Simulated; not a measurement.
**Simulated STM of Pd(110)-(3x1)-Au surface alloy**

Wanted: filled- and empty-state images of Pd(110)-(3x1)-Au surface alloy.

Main program and level: unnamed code; plane-wave DFT, PBE, built-in PAW, in the first sound run; inputs show where later runs differ.

## Step 1: Starting point

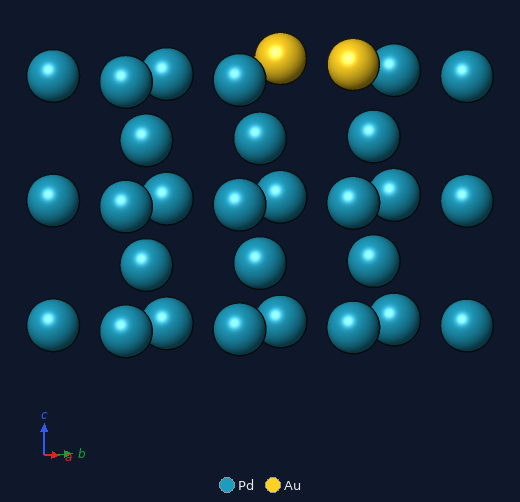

The starting structure, seen from the side, with the c axis up (palladium blue, gold yellow). Some periodic images of atoms are drawn too.

The cell holds 15 atoms: 14 Pd and 1 Au. Its edges and angles: a = 3.890 Å, b = 8.252 Å, c = 22.801 Å, α = 90.0°, β = 90.0°, γ = 90.0°. Vacuum lies along c.

## Step 2: Relaxing the slab

The structure is relaxed first, because levels and dipoles at a surface follow the positions of the outer atoms.

input.yaml

```yaml
crystal:
  lattice:
    - [3.89, 0.0, 0.0]
    - [0.0, 8.2519361364, 0.0]
    - [0.0, 0.0, 22.8012907576]
  atoms:
    - { symbol: Pd, position: [0.0, 0.0, 0.3727859133] }
    - { symbol: Pd, position: [0.0, 0.33333333, 0.3727859133] }
    - { symbol: Pd, position: [0.0, 0.66666667, 0.3727859133] }
    - { symbol: Pd, position: [0.5, 0.16666667, 0.4331036692] }
    - { symbol: Pd, position: [0.5, 0.5, 0.4331036692] }
    - { symbol: Pd, position: [0.5, 0.83333333, 0.4331036692] }
    - { symbol: Pd, position: [0.0, 0.0, 0.4934214251] }
    - { symbol: Pd, position: [0.0, 0.33333333, 0.4934214251] }
    - { symbol: Pd, position: [0.0, 0.66666667, 0.4934214251] }
    - { symbol: Pd, position: [0.5, 0.16666667, 0.5537391809] }
    - { symbol: Pd, position: [0.5, 0.5, 0.5537391809] }
    - { symbol: Pd, position: [0.5, 0.83333333, 0.5537391809] }
    - { symbol: Pd, position: [0.0, 0.0, 0.6140569368] }
    - { symbol: Pd, position: [0.0, 0.33333333, 0.6140569368] }
    - { symbol: Au, position: [0.0, 0.66666667, 0.6272140867] }
kpoints:
  mp_grid: { grid: [7, 4, 1] }
hamiltonian:
  xc: pbe
scf:
  occupations: { method: fermi_dirac, width: 0.1 }
  convergence: { dr2_threshold: 1.0e-08 }
efield:
  axis: 3
  dipole_correction: true
  ramp_position: 0.97
  ramp_width: 0.06
relax:
  f_tol: 0.015
  max_steps: 90
  constraints: [{ sites: [0, 1, 2, 3, 4, 5] }]
output:
  write_potential: true
  write_density: true
  volumetric_format: npy
```

Run with:

```
$ dft run input.yaml --threads 4 --pin off --max-ram 6144MiB --backend cpu --events-out ev --progress --plain --runs-dir out
```

Numbers of over 12 decimals in the logs are rounded to 6 here.

The log of the run:

```text
Engine: dft, x86_64-unknown-linux-gnu
Pseudopotentials: kind: paw
Pseudopotential: Pd, paw, valence charge 18, recommended cutoff 420 eV (normal), Pd.paw
Pseudopotential: Au, paw, valence charge 19, recommended cutoff 420 eV (normal), Au.paw
Functional definition: PBE
  parameter kappa = 0.804
  parameter beta = 0.066725
  exchange = pbe_x(kappa = kappa, mu = beta*pi^2/3)
  correlation = pbe_c(beta = beta)
Crystal: 15 atoms, lattice volume = 731.922 Å³
Basis set: ecut = 420 eV, 14311 PW (Γ), exchange–correlation on 54×120×320 points (8 copies of the dense FFT grid, shifted against one another)
Bands: 163, of which v1, the nominal top of the filled ones, is band 136 counted from 1 (135 counted from 0)
Symmetry: 4 space group operations
Space group: Pmm2 (ITA 25), of the structure as read, at distance tolerance 9.0e-5 Å
k-points: 12 of 28
Non-local potential: Pd, projectors of the file, l = 0: 2, l = 1: 2, l = 2: 2, l = 3: 1
Non-local potential: Au, projectors of the file, l = 0: 3, l = 1: 2, l = 2: 2, l = 3: 1
PAW form: soft (Blöchl's): semilocal exchange-correlation on the pseudo side does not see the compensation charge
PAW one-centre angular grid: Pd, 590 points (default); XC on 64 Gauss nodes
PAW one-centre angular grid: Au, 590 points (default); XC on 64 Gauss nodes
Initial density: superposition of atomic densities (neutral atoms: chi_scale 0, normalization atom), corrected by the library's trained network
Initial wavefunctions: pseudopotential atomic-orbital guess
Functional: x = pbe(κ = 0.804, μ = 0.219515), c = pbe(β = 0.066725)
SCF iter   1: F=—  HF=-110763.631882 eV  |F-HF|=—  |Δ(HF+E_count)|=         —  Δρ=7.34e-3  dr2=2.29e0  ethr=1.77e-3  p=-0.008 e·Å  D=-1.94e-3 V/Å  ΔV_dip=0.04 eV  dr2_dipole=3.32e-1  V_vac-E_F(+/−)=4.65/4.60 eV  ⟨swp⟩=7.3  Hψ=8190  notcnv=0  defer=74
efield: sawtooth ramp at fractional position 0.9700 (set: `efield.ramp_position`, or a place that a band, a saddle search or an elastic batch's reference lends), width 0.0600; the density the first Hamiltonian is built on has a dipole p = -0.008 e·Å; the dipole correction subtracts the counter field D = -1.94e-3 V/Å, which shifts the + side's vacuum level by +0.04 eV against the − side's; the planar-averaged density in the ramp window peaks in size at 8.2e-6 e/Å³
preconditioner: auto → LDOS  [metal: Δε(μ)=0.005 eV  Ē_g=6.493 eV  σ=0.100 eV  W_gap=0.01  n_scr=168 (ndim 8)  ℏωp=16.9 eV  f_vac=0.626  D(μ)=28.80/eV (n_scr^D=242)  β→1.0]
SCF iter   2: F=—  HF=-110763.577847 eV  |F-HF|=—  |Δ(HF+E_count)|=   5.40e-2  Δρ=4.87e-3  dr2=2.45e-1  ethr=8.46e-4  p=-0.037 e·Å  D=-9.10e-3 V/Å  ΔV_dip=0.21 eV  dr2_dipole=2.57e-3  V_vac-E_F(+/−)=4.92/4.71 eV  ⟨swp⟩=2.4  Hψ=2386  notcnv=0  defer=147
SCF iter   3: F=—  HF=-110763.565013 eV  |F-HF|=—  |Δ(HF+E_count)|=   1.28e-2  Δρ=1.98e-3  dr2=1.54e-1  ethr=9.04e-5  p=-0.034 e·Å  D=-8.43e-3 V/Å  ΔV_dip=0.19 eV  dr2_dipole=1.39e-3  V_vac-E_F(+/−)=4.86/4.67 eV  ⟨swp⟩=2.0  Hψ=2891  notcnv=0  defer=147
SCF iter   4: F=—  HF=-110763.556351 eV  |F-HF|=—  |Δ(HF+E_count)|=   8.66e-3  Δρ=1.33e-3  dr2=2.78e-2  ethr=5.70e-5  p=-0.037 e·Å  D=-9.26e-3 V/Å  ΔV_dip=0.21 eV  dr2_dipole=1.60e-3  V_vac-E_F(+/−)=4.91/4.70 eV  ⟨swp⟩=2.3  Hψ=2427  notcnv=0  defer=147
SCF iter   5: F=—  HF=-110763.556600 eV  |F-HF|=—  |Δ(HF+E_count)|=   2.49e-4  Δρ=5.13e-4  dr2=6.54e-3  ethr=1.03e-5  p=-0.036 e·Å  D=-8.88e-3 V/Å  ΔV_dip=0.20 eV  dr2_dipole=4.38e-4  V_vac-E_F(+/−)=4.91/4.71 eV  ⟨swp⟩=2.0  Hψ=2464  notcnv=0  defer=147
SCF iter   6: F=—  HF=-110763.556294 eV  |F-HF|=—  |Δ(HF+E_count)|=   3.06e-4  Δρ=1.61e-4  dr2=2.85e-4  ethr=2.41e-6  p=-0.035 e·Å  D=-8.56e-3 V/Å  ΔV_dip=0.20 eV  dr2_dipole=6.93e-8  V_vac-E_F(+/−)=4.91/4.71 eV  ⟨swp⟩=2.0  Hψ=2342  notcnv=0  defer=147
SCF iter   7: F=—  HF=-110763.556389 eV  |F-HF|=—  |Δ(HF+E_count)|=   9.50e-5  Δρ=7.70e-5  dr2=9.68e-5  ethr=1.05e-7  p=-0.035 e·Å  D=-8.67e-3 V/Å  ΔV_dip=0.20 eV  dr2_dipole=2.43e-6  V_vac-E_F(+/−)=4.91/4.71 eV  ⟨swp⟩=2.0  Hψ=2798  notcnv=0  defer=143
SCF iter   8: F=—  HF=-110763.556497 eV  |F-HF|=—  |Δ(HF+E_count)|=   1.08e-4  Δρ=3.82e-5  dr2=2.27e-5  ethr=3.57e-8  p=-0.035 e·Å  D=-8.67e-3 V/Å  ΔV_dip=0.20 eV  dr2_dipole=4.40e-7  V_vac-E_F(+/−)=4.91/4.71 eV  ⟨swp⟩=1.3  Hψ=1920  notcnv=0  defer=143
SCF iter   9: F=—  HF=-110763.555827 eV  |F-HF|=—  |Δ(HF+E_count)|=   6.70e-4  Δρ=1.35e-5  dr2=2.30e-6  ethr=8.38e-9  p=-0.035 e·Å  D=-8.70e-3 V/Å  ΔV_dip=0.20 eV  dr2_dipole=5.82e-8  V_vac-E_F(+/−)=4.91/4.71 eV  ⟨swp⟩=1.7  Hψ=2284  notcnv=0  defer=143
SCF iter  10: F=—  HF=-110763.555829 eV  |F-HF|=—  |Δ(HF+E_count)|=   1.76e-6  Δρ=4.34e-6  dr2=3.22e-7  ethr=8.48e-10  p=-0.035 e·Å  D=-8.71e-3 V/Å  ΔV_dip=0.20 eV  dr2_dipole=4.78e-9  V_vac-E_F(+/−)=4.91/4.71 eV  ⟨swp⟩=2.1  Hψ=2754  notcnv=0  defer=143
SCF iter  11: F=—  HF=-110763.555830 eV  |F-HF|=—  |Δ(HF+E_count)|=   8.32e-7  Δρ=2.59e-6  dr2=8.07e-8  ethr=1.19e-10  p=-0.035 e·Å  D=-8.70e-3 V/Å  ΔV_dip=0.20 eV  dr2_dipole=3.01e-10  V_vac-E_F(+/−)=4.91/4.71 eV  ⟨swp⟩=2.0  Hψ=2759  notcnv=0  defer=143
SCF iter  12: F=—  HF=-110763.555830 eV  |F-HF|=—  |Δ(HF+E_count)|=   5.39e-8  Δρ=1.20e-6  dr2=2.45e-8  ethr=2.98e-11  p=-0.035 e·Å  D=-8.70e-3 V/Å  ΔV_dip=0.20 eV  dr2_dipole=1.04e-10  V_vac-E_F(+/−)=4.91/4.71 eV  ⟨swp⟩=2.0  Hψ=2745  notcnv=0  defer=143
SCF iter  13: F=-110763.555830 eV  HF=-110763.555830 eV  |F-HF|=1.64e-8  |Δ(HF+E_count)|=   1.56e-8  Δρ=5.89e-7  dr2=4.93e-9  ethr=3.69e-12  p=-0.035 e·Å  D=-8.70e-3 V/Å  ΔV_dip=0.20 eV  dr2_dipole=2.04e-11  V_vac-E_F(+/−)=4.91/4.71 eV  ⟨swp⟩=8.9  Hψ=11587  notcnv=0
SCF 1 converged in 13 iterations: F = -110763.555830 eV  dr2 = 4.93e-9
  greatest PAW one-centre occupation: 1.000 electrons in one spin orbital (limit 2), on the Au atom at site 14 (counted from 0), in its partial waves of l = 0
relax step   1: F+E_penalty+E_count = -110763.55582961 eV  Δ(F+E_penalty+E_count) = +0.000e0 eV  max|allowed force component| = 8.293e-1 eV/Å  Δτ_max = 0.0000 Å  (13 SCF iters, accepted)
Initial density: handed on by an earlier stage of this run
Initial wavefunctions: those handed on with the density
iter 1 solved again at ethr=4.32e-4 eV; its pass at ethr=3.10e-3 eV (dr2=1.17e0 eV) is discarded
SCF iter   1: F=—  HF=-110763.821209 eV  |F-HF|=—  |Δ(HF+E_count)|=         —  Δρ=8.21e-3  dr2=1.16e0  ethr=4.32e-4  p=-0.035 e·Å  D=-8.71e-3 V/Å  ΔV_dip=0.20 eV  dr2_dipole=2.22e-1  V_vac-E_F(+/−)=4.91/4.71 eV  ⟨swp⟩=1.0  Hψ=7622  notcnv=0  defer=133
[...]
SCF 3 converged in 11 iterations: F = -110763.747628 eV  dr2 = 1.87e-9
relax step   3: F+E_penalty+E_count = -110763.74762788 eV  Δ(F+E_penalty+E_count) = -2.872e-2 eV  max|allowed force component| = 1.847e-2 eV/Å  Δτ_max = 0.0779 Å  (11 SCF iters, accepted)
SCF iter   1: F=—  HF=-110763.748593 eV  |F-HF|=—  |Δ(HF+E_count)|=         —  Δρ=3.02e-4  dr2=5.72e-4  ethr=4.28e-6  p=-0.029 e·Å  D=-7.25e-3 V/Å  ΔV_dip=0.17 eV  dr2_dipole=1.11e-6  V_vac-E_F(+/−)=4.90/4.73 eV  ⟨swp⟩=2.6  Hψ=3443  notcnv=0  defer=142
efield: sawtooth ramp at fractional position 0.9700 (set: `efield.ramp_position`, or a place that a band, a saddle search or an elastic batch's reference lends), width 0.0600; the density the first Hamiltonian is built on has a dipole p = -0.029 e·Å; the dipole correction subtracts the counter field D = -7.25e-3 V/Å, which shifts the + side's vacuum level by +0.17 eV against the − side's; the planar-averaged density in the ramp window peaks in size at 4.0e-6 e/Å³
preconditioner: auto → LDOS  [metal: Δε(μ)=0.021 eV  Ē_g=6.564 eV  σ=0.100 eV  W_gap=0.05  n_scr=168 (ndim 8)  ℏωp=16.9 eV  f_vac=0.627  D(μ)=29.44/eV (n_scr^D=246)  β→1.0]
SCF iter   2: F=—  HF=-110763.748616 eV  |F-HF|=—  |Δ(HF+E_count)|=   2.23e-5  Δρ=2.14e-4  dr2=8.66e-4  ethr=2.11e-7  p=-0.030 e·Å  D=-7.46e-3 V/Å  ΔV_dip=0.17 eV  dr2_dipole=1.26e-4  V_vac-E_F(+/−)=4.90/4.73 eV  ⟨swp⟩=3.0  Hψ=4279  notcnv=0  defer=146
SCF iter   3: F=—  HF=-110763.748453 eV  |F-HF|=—  |Δ(HF+E_count)|=   1.63e-4  Δρ=5.75e-5  dr2=4.05e-5  ethr=2.11e-7  p=-0.029 e·Å  D=-7.19e-3 V/Å  ΔV_dip=0.16 eV  dr2_dipole=1.66e-7  V_vac-E_F(+/−)=4.89/4.73 eV  ⟨swp⟩=2.2  Hψ=2964  notcnv=0  defer=146
SCF iter   4: F=—  HF=-110763.748467 eV  |F-HF|=—  |Δ(HF+E_count)|=   1.39e-5  Δρ=3.59e-5  dr2=1.18e-5  ethr=1.49e-8  p=-0.029 e·Å  D=-7.22e-3 V/Å  ΔV_dip=0.16 eV  dr2_dipole=2.92e-8  V_vac-E_F(+/−)=4.90/4.73 eV  ⟨swp⟩=2.6  Hψ=3554  notcnv=0  defer=146
SCF iter   5: F=—  HF=-110763.747783 eV  |F-HF|=—  |Δ(HF+E_count)|=   6.84e-4  Δρ=1.12e-5  dr2=1.63e-6  ethr=4.35e-9  p=-0.029 e·Å  D=-7.23e-3 V/Å  ΔV_dip=0.16 eV  dr2_dipole=1.28e-8  V_vac-E_F(+/−)=4.90/4.73 eV  ⟨swp⟩=2.2  Hψ=2726  notcnv=0  defer=146
SCF iter   6: F=—  HF=-110763.747783 eV  |F-HF|=—  |Δ(HF+E_count)|=   2.82e-7  Δρ=6.17e-6  dr2=5.12e-7  ethr=6.02e-10  p=-0.029 e·Å  D=-7.22e-3 V/Å  ΔV_dip=0.16 eV  dr2_dipole=3.76e-9  V_vac-E_F(+/−)=4.90/4.73 eV  ⟨swp⟩=2.3  Hψ=2879  notcnv=0  defer=146
SCF iter   7: F=—  HF=-110763.747783 eV  |F-HF|=—  |Δ(HF+E_count)|=   2.40e-7  Δρ=2.13e-6  dr2=6.90e-8  ethr=1.89e-10  p=-0.029 e·Å  D=-7.22e-3 V/Å  ΔV_dip=0.16 eV  dr2_dipole=8.24e-10  V_vac-E_F(+/−)=4.90/4.73 eV  ⟨swp⟩=1.9  Hψ=2145  notcnv=0  defer=146
SCF iter   8: F=-110763.747783 eV  HF=-110763.747783 eV  |F-HF|=2.70e-8  |Δ(HF+E_count)|=   6.03e-8  Δρ=7.12e-7  dr2=9.15e-9  ethr=3.69e-12  p=-0.029 e·Å  D=-7.23e-3 V/Å  ΔV_dip=0.16 eV  dr2_dipole=3.02e-11  V_vac-E_F(+/−)=4.90/4.73 eV  ⟨swp⟩=7.8  Hψ=12979  notcnv=0
SCF 4 converged in 8 iterations: F = -110763.747783 eV  dr2 = 9.15e-9
relax step   4: F+E_penalty+E_count = -110763.74778313 eV  Δ(F+E_penalty+E_count) = -1.552e-4 eV  max|allowed force component| = 2.126e-3 eV/Å  Δτ_max = 0.0067 Å  (8 SCF iters, accepted)
NSCF: frozen V_eff on 12 k-points
the band table was solved once a step of the walk had ended and its energy, with any forces and stress, was formed, with the checks that follow a solve (9633 applications of the Hamiltonian). They found nothing against the state; the energy, forces and stress were not computed again (output.eigenvalues in the input reference)
WARN: The output density's exchange-correlation potential varies sharply where the density is thin. Do not read a vacuum level from v_tot or v_xc, or from such a field of the output density. On a cell that repeats whose density bears no net charge and no dipole along the vacuum's axis use v_es (v_loc + v_h of the components); under efield.dipole_correction with no amplitude use v_es + v_field, which holds any externa [...]
SCF converged after 8 iterations
Free energy (F): -110763.747783 eV
Harris-Foulkes:  -110763.747783 eV  (|F-HF|=2.70e-8)
Internal energy: -110762.806580 eV  (E = F + TS)
E sigma→0 (E₀):  -110763.277181 eV
Entropy (-TS):   -0.941203 eV (-62.747 meV/atom)
Fermi energy:    2.695542 eV
Dipole field:    D = -0.007221 V/Å  (p = -0.029209 e·Å, saw-weighted, corrected)
Work function:   Φ+ = 4.8956 eV   Φ− = 4.7309 eV
Levels:          The Fermi level and band energies are counted from a zero that moves with the ramp; work functions are not
--- Per-component energies (eV) ---
  E_band       = -6666.358062
  E_kinetic    = 7792.039022
  E_local      = -405803.265258  (includes V_loc(G=0)·N_el)
  E_nonlocal   = 3122.971787
  E_hartree    = 198213.371585
  E_xc         = -2578.096965
  E_vxc        = -3221.719634  (∫ρ·V_xc dr)
  E_paw        = -62215.932470  (= ΣΔE_a)
  E_vpaw       = -4982.974066  (= ΣTr[D̂ρ^β])
  E_aug_tail   = 0.004489  (compensation charges beyond the density's cutoff)
  E_efield     = 0.000105  (sawtooth field / dipole correction)
  E_vefield    = -0.170849  (∫n·V_field dr)
  E_ewald      = 150706.101126
  E_smearing   = -0.941203  (= −TS)
  E_closure    = 0.000000  (closes the sum)
  Σ components = -110763.747783   (vs F -110763.747783, Δ=0.00e0)
--- Forces (eV/Å), atoms counted from 1 ---
  atom   1  Pd     0.00000000    -0.01053934     0.29016304
  atom   2  Pd     0.00000000     0.01053934     0.29016304
  atom   3  Pd     0.00000000    -0.00000000     0.25642061
  atom   4  Pd    -0.00000000     0.00000000    -0.29320997
  atom   5  Pd    -0.00000000     0.00760934    -0.27315224
  atom   6  Pd    -0.00000000    -0.00760934    -0.27315224
  atom   7  Pd     0.00000000     0.00040826     0.00069328
  atom   8  Pd    -0.00000000    -0.00040826     0.00069328
  atom   9  Pd    -0.00000000    -0.00000000    -0.00189264
  atom  10  Pd     0.00000000     0.00000000     0.00212613
  atom  11  Pd     0.00000000    -0.00071272    -0.00041396
  atom  12  Pd    -0.00000000     0.00071272    -0.00041396
  atom  13  Pd    -0.00000000     0.00062656     0.00191868
  atom  14  Pd     0.00000000    -0.00062656     0.00191868
  atom  15  Au    -0.00000000    -0.00000000    -0.00187261
  max |Σ_I F_I| component: 1.09e-5 eV/Å
--- Band table (eV; the first three rows and the last of 12) ---
  k-point 0: bands = [... 132 lower, 2.5073, 2.5513, 2.5546, 2.5842, 2.7691, 2.8156, 2.8424, 2.8653, ... 23 higher]
  k-point 1: bands = [... 132 lower, 2.5556, 2.6417, 2.7338, 2.7407, 2.7591, 2.8973, 2.9257, 2.9537, ... 23 higher]
  k-point 2: bands = [... 132 lower, 2.5314, 2.5754, 2.7439, 2.7954, 2.8236, 2.9320, 2.9431, 3.1607, ... 23 higher]
  k-point 11: bands = [... 132 lower, 2.6059, 2.6561, 2.6832, 2.7742, 2.7774, 3.4179, 3.6892, 3.7018, ... 23 higher]
--- Relaxed structure (4 steps of the walk, 4 accepted, 0 SCFs on fresh bases) ---
  F+E_penalty+E_count = -110763.74778313 eV   max|allowed force component| = 2.126e-3 eV/Å
  atoms:
    - { symbol: Pd, position: [0.0, 1.666666671340522e-9, 0.372786] }
    - { symbol: Pd, position: [0.0, 0.333333, 0.372786] }
    - { symbol: Pd, position: [0.0, 0.666667, 0.372786] }
    - { symbol: Pd, position: [0.5, 0.166667, 0.433104] }
    - { symbol: Pd, position: [0.5, 0.500000, 0.433104] }
    - { symbol: Pd, position: [0.5, 0.833333, 0.433104] }
    - { symbol: Pd, position: [1.60383015424019e-18, 4.125164942799482e-5, 0.495069] }
    - { symbol: Pd, position: [1.6135450972682927e-18, 0.333292, 0.495069] }
    - { symbol: Pd, position: [2.0678895827923604e-18, 0.666667, 0.495540] }
    - { symbol: Pd, position: [0.5, 0.166667, 0.558685] }
    - { symbol: Pd, position: [0.5, 0.499666, 0.559365] }
    - { symbol: Pd, position: [0.5, 0.833668, 0.559365] }
    - { symbol: Pd, position: [2.1820677053238808e-18, 0.00160227, 0.616486] }
    - { symbol: Pd, position: [2.559425137918733e-18, 0.331731, 0.616486] }
    - { symbol: Au, position: [-5.300479640450574e-18, 0.666667, 0.621784] }
```

The job ended after 1.9 min (4 threads of Intel Xeon Platinum 8488C (Sapphire Rapids), shared host; peak memory 2.8 GiB).

Relaxation path:

```csv
step,energy less that of the first step (eV),largest force component (eV/Å)
1,0.0000,0.8293
2,-0.1631,0.5302
3,-0.1918,0.0185
4,-0.1920,0.0021
```

Forces are held to the 4 operations that the run works with; a distortion that breaks them can't arise in this run.

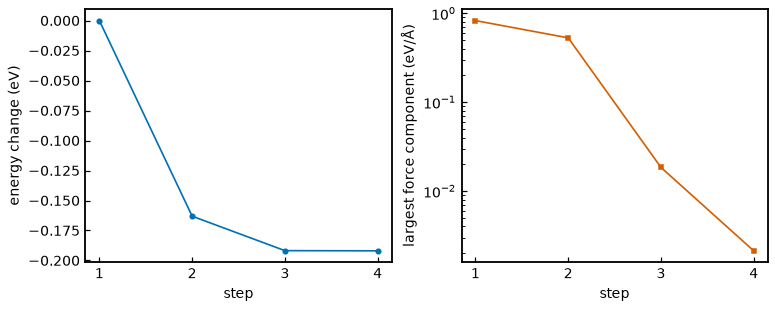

Energy and largest force along the relaxation.

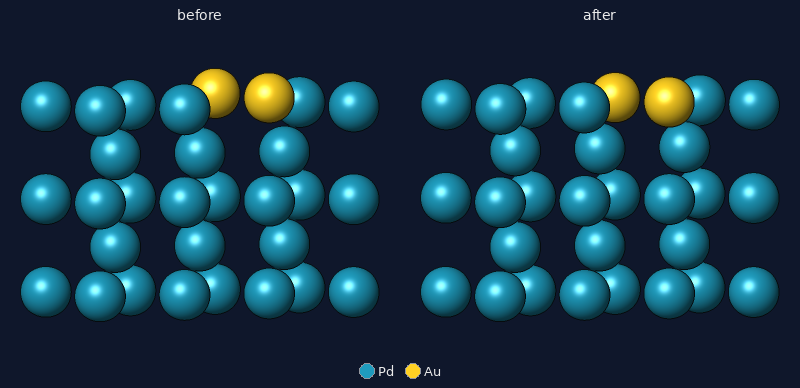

Before and after, at one scale.

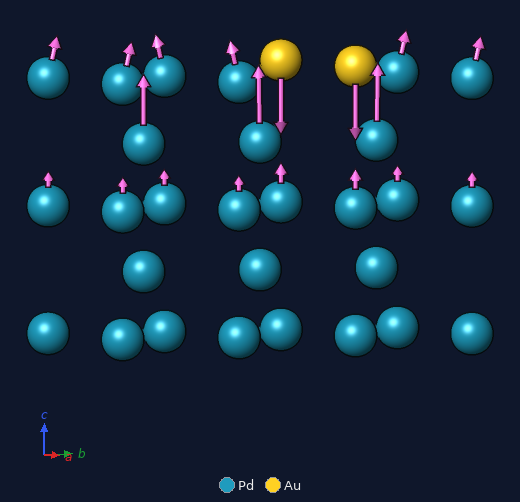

Displacements in the relaxation, exaggerated; the longest in the cell stands for 0.13 Å. Some periodic images of atoms are drawn too.

The atoms that moved most (Å):

```csv
atom,dx,dy,dz,length
Pd12,0.000,0.003,0.128,0.128
Pd11,0.000,-0.003,0.128,0.128
Au15,0.000,0.000,-0.124,0.124
Pd10,0.000,0.000,0.113,0.113
Pd13,0.000,0.013,0.055,0.057
Pd14,0.000,-0.013,0.055,0.057
Pd9,0.000,0.000,0.048,0.048
Pd7,0.000,0.000,0.038,0.038
```

Numbers from this step:

```yaml
energy_at_zero_smearing: -110763.2772 eV
work_function_upper_face: 4.896 eV
work_function_lower_face: 4.731 eV
dipole_along_the_normal: -0.02921 e·Å
step_between_the_vacuum_levels: 0.1646 eV
```

The relaxation took 4 steps and lowered the energy by 0.19 eV; the largest force on the free atoms ends at 0.0021 eV/Å.

The work function of the upper face is 4.90 eV.

(Continued in part 2 of 3.)

[Logs are printed without paths, hosts, clocks, repeated set-up lines and the standing remarks that a program may print on its own settings, such as how far it seeks lower states.]

[Hosts, paths, dates, database ids (printed as entryN), source tags and the programs' standing remarks are cut or masked in the printed files.]
